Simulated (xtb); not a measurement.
# Ga2H6O2 ((H2Ga-mu-OH)2) at GFN2-xTB

Aim: the vertical ionisation energy of Ga2H6O2 ((H2Ga-mu-OH)2) at GFN2-xTB, from 2 runs. 

The calculation is run with xtb 6.7.1.

11 further runs of the same task are left out: 11 set aside as unsound or not needed.

## Step 1: The structure to begin with

Ga2H6O2 has 10 atoms, charge 0, and is taken as a singlet. Geometry: a GFN2-xTB relaxation, a rough one for these elements and not checked as a minimum.

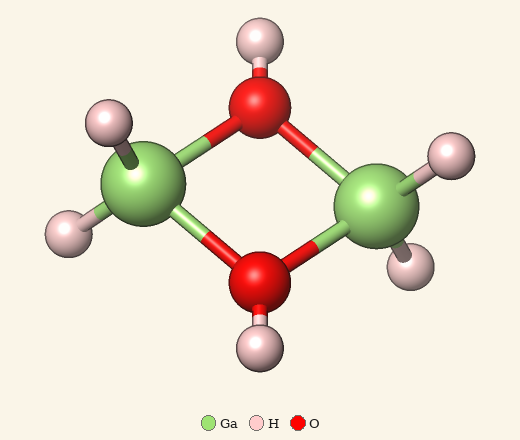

The structure, seen from a chosen angle (gallium green, hydrogen pink, oxygen red).

## Step 2: Energy and forces at GFN2-xTB

Contents of .CHRG:

```
0
```

Contents of .UHF:

```
0
```

Contents of mol.xyz:

```xyz
10

Ga    -0.67468000    -1.15413000     0.64186000
H      0.22115000    -2.14916000     1.39767000
H     -2.20215000    -1.23649000     0.48786000
O     -0.14457000     0.68036000     1.06896000
Ga     0.67340000     1.15437000    -0.64244000
H     -0.22502000     2.14805000    -1.39679000
H      2.20101000     1.23916000    -0.49091000
O      0.14538000    -0.68057000    -1.06826000
H     -0.25183000     1.19117000     1.87423000
H      0.25729000    -1.19276000    -1.87217000
```

Launch:

```sh
$ xtb mol.xyz --gfn 2 --grad --parallel 1 | tee mol.out
```

What it wrote:

```text
* xtb version 6.7.1
[...]
          :  # basis functions                  34          :
[...]
          :  # electrons                        24          :
[...]
          :  Hamiltonian                  GFN2-xTB          :
[...]
          :  net charge                          0          :
          :  unpaired electrons                  0          :
[...]
   *** convergence criteria satisfied after 10 iterations ***
[...]
         ::                     SUMMARY                     ::
         :::::::::::::::::::::::::::::::::::::::::::::::::::::
         :: total energy             -13.694613190450 Eh    ::
         :: gradient norm              0.000242360491 Eh/a0 ::
         :: HOMO-LUMO gap              6.416598663145 eV    ::
         ::.................................................::
         :: SCC energy               -13.750516004299 Eh    ::
         :: -> isotropic ES            0.079110012206 Eh    ::
         :: -> anisotropic ES          0.003346912568 Eh    ::
         :: -> anisotropic XC          0.001892173620 Eh    ::
         :: -> dispersion             -0.005912558699 Eh    ::
         :: repulsion energy           0.055902813849 Eh    ::
         :: add. restraining           0.000000000000 Eh    ::
         :: total charge               0.000000000000 e     ::
         :::::::::::::::::::::::::::::::::::::::::::::::::::::
[...]
        12        2.0000           -0.4149033             -11.2901 (HOMO)
        13                         -0.1790976              -4.8735 (LUMO)
[...]
     #   Z          covCN         q      C6AA      α(0)
     1  31 Ga       3.791     0.213   213.330    32.754
     2   1 H        0.909    -0.053     4.160     3.190
     3   1 H        0.909    -0.052     4.156     3.189
     4   8 O        2.260    -0.417    21.130     6.208
     5  31 Ga       3.792     0.213   213.331    32.755
     6   1 H        0.909    -0.052     4.156     3.189
     7   1 H        0.909    -0.053     4.160     3.191
     8   8 O        2.260    -0.417    21.127     6.208
     9   1 H        0.805     0.309     0.694     1.308
    10   1 H        0.805     0.309     0.694     1.308
[...]
     #   Z sym  total        # sym  WBO       # sym  WBO       # sym  WBO
 ---------------------------------------------------------------------------
     1  31 Ga   3.020 --     3 H    0.797     2 H    0.797     8 O    0.677
                             4 O    0.675
     2   1 H    0.997 --     1 Ga   0.797     3 H    0.131
     3   1 H    0.997 --     1 Ga   0.797     2 H    0.131
     4   8 O    2.359 --     9 H    0.868     5 Ga   0.677     1 Ga   0.675
     5  31 Ga   3.020 --     6 H    0.797     7 H    0.797     4 O    0.677
                             8 O    0.675
     6   1 H    0.997 --     5 Ga   0.797     7 H    0.131
     7   1 H    0.997 --     5 Ga   0.797     6 H    0.131
     8   8 O    2.359 --    10 H    0.868     1 Ga   0.677     5 Ga   0.675
     9   1 H    0.904 --     4 O    0.868
    10   1 H    0.904 --     8 O    0.868
 ---------------------------------------------------------------------------
[...]
molecular dipole:
                 x           y           z       tot (Debye)
 q only:        0.002      -0.001       0.000
   full:        0.003      -0.001       0.000       0.008
molecular quadrupole (traceless):
[...]
          | TOTAL ENERGY              -13.694613190450 Eh   |
          | GRADIENT NORM               0.000242360491 Eh/α |
          | HOMO-LUMO GAP               6.416598663145 eV   |
           -------------------------------------------------
[...]
```

Standard error:

```text
normal termination of xtb
```

Run time: 0.029 s. Hardware: 1 thread of Intel Xeon 6975P-C (Granite Rapids), shared host.

## Step 3: The doublet cation at the same level

Contents of geom.xyz:

```xyz
10
Ga2H6O2
Ga    -0.67468    -1.15413     0.64186
H      0.22115    -2.14916     1.39767
H     -2.20215    -1.23649     0.48786
O     -0.14457     0.68036     1.06896
Ga     0.67340     1.15437    -0.64244
H     -0.22502     2.14805    -1.39679
H      2.20101     1.23916    -0.49091
O      0.14538    -0.68057    -1.06826
H     -0.25183     1.19117     1.87423
H      0.25729    -1.19276    -1.87217
```

Launch:

```sh
$ xtb geom.xyz --gfn 2 -c 1 -u 1 --grad --json | tee geom.out
```

What it wrote, shortened:

```text
* xtb version 6.7.1
[...]
          :  # basis functions                  34          :
[...]
          :  # electrons                        23          :
[...]
          :  Hamiltonian                  GFN2-xTB          :
[...]
          :  net charge                          1          :
          :  unpaired electrons                  1          :
[...]
   *** convergence criteria satisfied after 11 iterations ***
[...]
         ::                     SUMMARY                     ::
         :::::::::::::::::::::::::::::::::::::::::::::::::::::
         :: total energy             -13.188702335167 Eh    ::
         :: gradient norm              0.016846457884 Eh/a0 ::
         :: HOMO-LUMO gap              6.562190351061 eV    ::
         ::.................................................::
         :: SCC energy               -13.244605149016 Eh    ::
         :: -> isotropic ES            0.164926299061 Eh    ::
         :: -> anisotropic ES         -0.002224356164 Eh    ::
         :: -> anisotropic XC          0.001342778521 Eh    ::
         :: -> dispersion             -0.004738567401 Eh    ::
         :: repulsion energy           0.055902813849 Eh    ::
         :: add. restraining           0.000000000000 Eh    ::
         :: total charge               1.000000000000 e     ::
         :::::::::::::::::::::::::::::::::::::::::::::::::::::
[...]
        12        1.0031           -0.5978398             -16.2680 (HOMO)
        13                         -0.3566837              -9.7059 (LUMO)
[...]
molecular dipole:
                 x           y           z       tot (Debye)
 q only:        0.001      -0.001      -0.000
   full:        0.001      -0.001      -0.000       0.004
molecular quadrupole (traceless):
[...]
          | TOTAL ENERGY              -13.188702335167 Eh   |
          | GRADIENT NORM               0.016846457884 Eh/α |
          | HOMO-LUMO GAP               6.562190351061 eV   |
           -------------------------------------------------
[...]
```

Standard error:

```text
normal termination of xtb
```

Wall time 0.042 s (1 thread of Intel Xeon 6975P-C (Granite Rapids), shared host).

## Step 4: What came out

Level: GFN2-xTB.

| quantity | value |
| --- | --- |
| singlet Ga2H6O2: total energy | -13.69461 Eh |
| singlet Ga2H6O2: dipole moment | 0.01 D |
| singlet Ga2H6O2: HOMO energy | -11.29 eV |
| singlet Ga2H6O2: LUMO energy | -4.87 eV |
| singlet Ga2H6O2: HOMO–LUMO gap | 6.42 eV |
| singlet Ga2H6O2: dispersion energy | -15.52 kJ/mol |
| singlet Ga2H6O2: largest force on an atom | 0.008 eV/Å |
| singlet Ga2H6O2: mean polarisability (D4 model) | 93.3 bohr³ |
| doublet cation: total energy | -13.18870 Eh |
| doublet cation: HOMO energy (partly filled) | -16.27 eV |
| doublet cation: LUMO energy | -9.71 eV |
| doublet cation: dispersion energy | -12.44 kJ/mol |
| doublet cation: largest force on an atom | 0.303 eV/Å |
| doublet cation: mean polarisability (D4 model) | 87.9 bohr³ |
| vertical ionisation energy (to the doublet cation) | 13.767 eV |

Removing an electron at fixed nuclei costs 13.77 eV (1328 kJ/mol). No empirical shift is applied, and without it xTB methods put this difference several eV too high.
